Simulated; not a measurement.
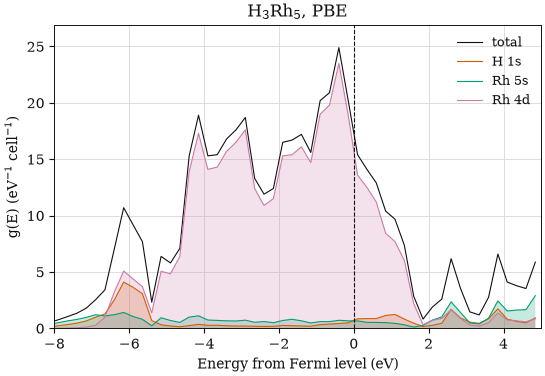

Describe the figure.

Density of states of H3Rh5, space group Pbam (No. 55), 16 atoms in the cell, a structure borrowed from another compound, cell charge +2 e. Computed with an electronic-structure code: DFT with PBE, PAW plane waves, no spin polarisation, 6×4×8 k mesh, Fermi-Dirac smearing of 0.082 eV. Energies are counted from the Fermi level. The partial curves are projected on Löwdin-orthogonalised atomic shells.

It is a metal. The density of states at the Fermi level is about 18 per eV and cell (mean within 0.25 eV), or 1.1 per atom. By projected weight, the states within 0.3 eV of the Fermi level are Rh 4d almost alone. Over the range shown, the centre of the Rh 4d weight lies 1.9 eV below the Fermi level, and about 80 % of the shell is filled. The tallest peak in the window is at −0.4 eV; by projected weight it is Rh 4d almost alone.

The structure was built from a prototype or by substitution, so it need not be a known phase. The atoms aren't at rest in this cell (largest force 1.5 eV/Å), so the relaxed material can differ. The cell carries a charge of +2 e on a uniform background.

Cost: the run behind this (16 atoms in its input) took 58 s (wall time) on one thread (processor not recorded). The program was a development build.
